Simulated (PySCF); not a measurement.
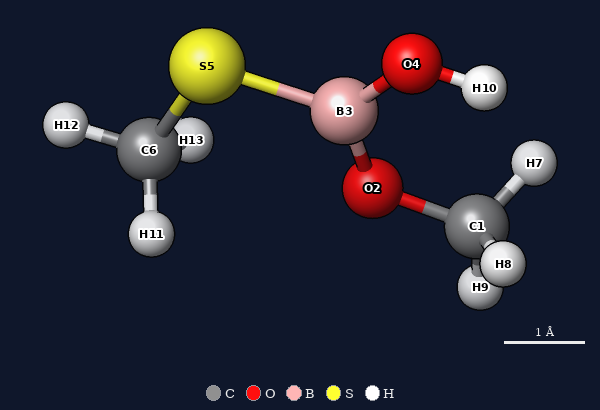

Figure 1. The structure (ball-and-stick view, seen at a tilt; atoms are numbered from 1 in the order of the input).

# What a change does: excited-state calculation on C$_{2}$H$_{7}$BO$_{2}$S

System: C$_{2}$H$_{7}$BO$_{2}$S, SMILES COB(O)SC.
Method of run A: TDDFT HF/def2-SVPD, vertical, gas phase, core orbitals frozen in the response (PySCF 2.14.0).

The geometry comes from this level: PBE0-D3(BJ)/def2-SVP. Text and figures count atoms from 1; the logs count them from 0 in places.

## The input, run A
```
{"job": {"kind": "uv", "xc": "HF", "basis": "def2-SVPD", "ip": true}, "charge": 0, "multiplicity": 1}
C     -1.798842     0.783646     0.055698
O     -0.461936     0.372772     0.006695
B     -0.114313    -0.930132    -0.204189
O     -1.001993    -1.946952    -0.381468
S      1.648018    -1.363345    -0.257472
C      2.413059     0.255389     0.041209
H     -2.332427     0.578985    -0.891110
H     -2.351319     0.302124     0.883318
H     -1.824660     1.869652     0.222706
H     -1.923159    -1.672698    -0.375814
H      2.171662     0.628259     1.045334
H      3.499093     0.116352    -0.040960
H      2.083728     0.991088    -0.703858
```

The first line tells a small driver script what to run in PySCF; the rest is the geometry in Å.

Command:
```bash
OMP_NUM_THREADS=1 python <driver script> task.json out
```

Hardware: 1 CPU thread, shared host.

## Output (run A)
```
final grid: 105392 points
cycle   1  E = -651.4579654641  dE =  9.432e-01  |g| = 6.825e-01  |ddm| = 4.482e+00
cycle   2  E = -651.5539446384  dE = -9.598e-02  |g| = 3.440e-01  |ddm| = 1.293e+00
cycle   3  E = -651.5769704567  dE = -2.303e-02  |g| = 6.489e-02  |ddm| = 4.915e-01
cycle   4  E = -651.5783694049  dE = -1.399e-03  |g| = 1.541e-02  |ddm| = 1.296e-01
cycle   5  E = -651.5784588679  dE = -8.946e-05  |g| = 3.988e-03  |ddm| = 3.414e-02
cycle   6  E = -651.5784688989  dE = -1.003e-05  |g| = 1.165e-03  |ddm| = 1.409e-02
cycle   7  E = -651.5784700161  dE = -1.117e-06  |g| = 3.845e-04  |ddm| = 4.387e-03
cycle   8  E = -651.5784701200  dE = -1.040e-07  |g| = 1.201e-04  |ddm| = 1.283e-03
cycle   9  E = -651.5784701296  dE = -9.596e-09  |g| = 3.421e-05  |ddm| = 3.703e-04
cycle  10  E = -651.5784701304  dE = -7.951e-10  |g| = 1.179e-05  |ddm| = 1.091e-04
converged SCF energy = -651.5784701304

Static polarisability (au): isotropic 63.445, principal 51.260 64.637 74.437

Singlet excitations
state   eV       nm        f      main configurations
  1   6.7559    183.5   0.00609   H->L+1 0.37, H->L+15 0.16, H->L+13 0.13
  2   7.1779    172.7   0.05617   H->L 0.56, H->L+2 0.13
  3   8.0697    153.6   0.00260   H->L+4 0.41, H->L+1 0.21, H->L+2 0.20
  4   8.0945    153.2   0.17299   H->L+7 0.46, H->L+11 0.42
  5   8.3086    149.2   0.04660   H->L+3 0.93
  6   8.7253    142.1   0.01640   H->L+1 0.19, H->L 0.15, H->L+4 0.12
  7   9.0788    136.6   0.11557   H-1->L+1 0.48, H-1->L 0.23, H-1->L+15 0.08
  8   9.1504    135.5   0.01600   H->L+2 0.31, H->L+4 0.17, H->L+15 0.15
  9   9.4345    131.4   0.13123   H-1->L+2 0.34, H-1->L 0.28, H-1->L+5 0.09
 10   9.4455    131.3   0.01487   H->L+6 0.60, H->L+10 0.08

Triplet excitations (Tamm-Dancoff, eV): 6.1159 6.8380 6.8669 7.6202
Vertical ionisation energy (delta-SCF) = 8.0134 eV
```

The input of run B differs as follows (lines with − go, lines with + come):
```diff
-"xc": "HF"
+"xc": "wB97X-D"
```

Predict how the results change.

The total energies belong to different methods, so their difference says nothing on which is more stable or more accurate. The HOMO goes from −9.50 to −8.58 eV. The LUMO goes from 1.72 to 1.49 eV. The dipole moment goes from 3.86 to 3.70 D. The lowest excitation goes from 6.76 to 6.23 eV. The strongest computed line goes from 8.09 to 7.03 eV (the strongest in each run, whichever transition that is). The method changes from HF to wB97X-D. The SCF takes 13 iterations against 10.

## Output (run B)
```
coarse grid: 11400 points
cycle   1  E = -653.4506336962  dE =  7.467e-01  |g| = 7.925e-01  |ddm| = 4.674e+00
cycle   2  E = -653.4471716613  dE =  3.462e-03  |g| = 8.663e-01  |ddm| = 1.644e+00
cycle   3  E = -653.5779625922  dE = -1.308e-01  |g| = 5.090e-02  |ddm| = 8.000e-01
cycle   4  E = -653.5786060971  dE = -6.435e-04  |g| = 1.956e-02  |ddm| = 1.159e-01
cycle   5  E = -653.5787196507  dE = -1.136e-04  |g| = 5.074e-03  |ddm| = 4.482e-02
cycle   6  E = -653.5787275490  dE = -7.898e-06  |g| = 1.155e-03  |ddm| = 1.173e-02
final grid: 105392 points
cycle   7  E = -653.6606954872  dE = -9.211e-05  |g| = 4.982e-03  |ddm| = 1.050e-01
cycle   8  E = -653.6606981219  dE = -2.635e-06  |g| = 4.422e-03  |ddm| = 1.801e-02
cycle   9  E = -653.6607018938  dE = -3.772e-06  |g| = 7.250e-04  |ddm| = 5.272e-03
cycle  10  E = -653.6607020028  dE = -1.090e-07  |g| = 3.373e-04  |ddm| = 1.426e-03
cycle  11  E = -653.6607020320  dE = -2.918e-08  |g| = 9.011e-05  |ddm| = 7.021e-04
cycle  12  E = -653.6607020343  dE = -2.256e-09  |g| = 2.757e-05  |ddm| = 1.735e-04
cycle  13  E = -653.6607020345  dE = -2.415e-10  |g| = 8.873e-06  |ddm| = 7.051e-05
converged SCF energy = -653.6607020345

Static polarisability (au): isotropic 68.025, principal 53.803 68.969 81.303

Singlet excitations
state   eV       nm        f      main configurations
  1   6.2324    198.9   0.00613   H->L+1 0.71, H->L 0.09
  2   6.4246    193.0   0.02519   H->L 0.70, H->L+2 0.15
  3   7.0334    176.3   0.18168   H->L+3 0.71, H->L+5 0.21
  4   7.3799    168.0   0.01653   H->L+2 0.45, H->L+4 0.23, H->L+1 0.11
  5   7.7871    159.2   0.03516   H->L+5 0.75, H->L+3 0.20
  6   7.8729    157.5   0.00966   H->L+4 0.31, H->L+6 0.28, H->L+9 0.15
  7   8.1404    152.3   0.01392   H-2->L 0.79
  8   8.2801    149.7   0.06858   H-1->L+1 0.48, H-1->L 0.44
  9   8.3004    149.4   0.01788   H->L+9 0.27, H->L+2 0.20, H->L+4 0.16
 10   8.4738    146.3   0.05090   H-1->L 0.31, H-1->L+1 0.29, H-1->L+2 0.20

Triplet excitations (Tamm-Dancoff, eV): 5.8436 6.1624 6.3323 7.2848
Vertical ionisation energy (delta-SCF) = 8.9944 eV
```

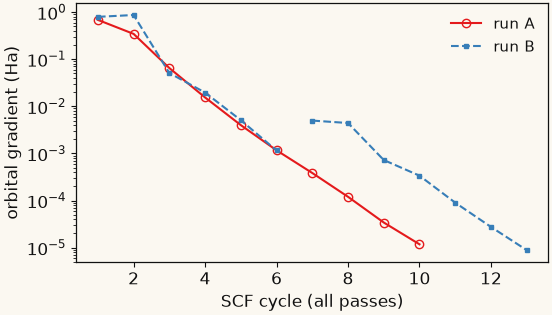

Figure 2. Convergence of the two runs: orbital gradient against the SCF cycle. A break in a curve parts two SCF passes (coarse and final grid). Run A takes 10 cycles in all, and run B takes 13.

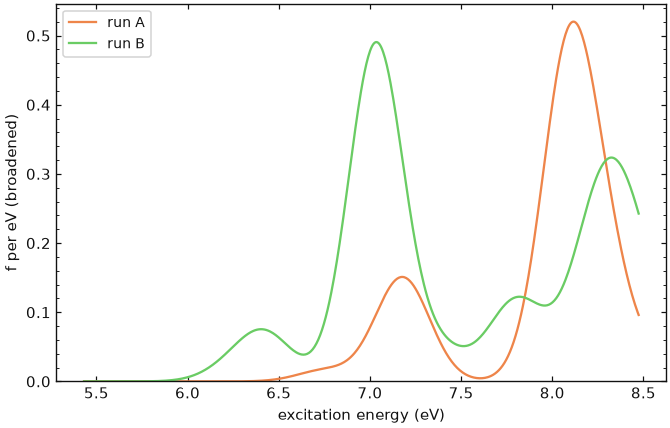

Figure 3. Absorption of the two runs from their computed states, each broadened by a Gaussian of 0.35 eV full width; the range ends where the shorter list of states ends.

## The two runs side by side

| quantity | run A | run B |
| --- | --- | --- |
| outcome | converged | converged |
| total energy (hartree) | −651.578470 | −653.660702 |
| HOMO (eV) | −9.50 | −8.58 |
| LUMO (eV) | 1.72 | 1.49 |
| dipole moment (D) | 3.86 | 3.70 |
| lowest excitation (eV) | 6.76 | 6.23 |
| SCF iterations | 10 | 13 |
| strongest computed line (eV) | 8.09 | 7.03 |
| basis functions | 189 | 189 |
| wall time (shared host) | 21 s | 76 s |

Hardware for the timed runs behind this: one thread of Arm Neoverse N1. The machines were shared with other jobs.
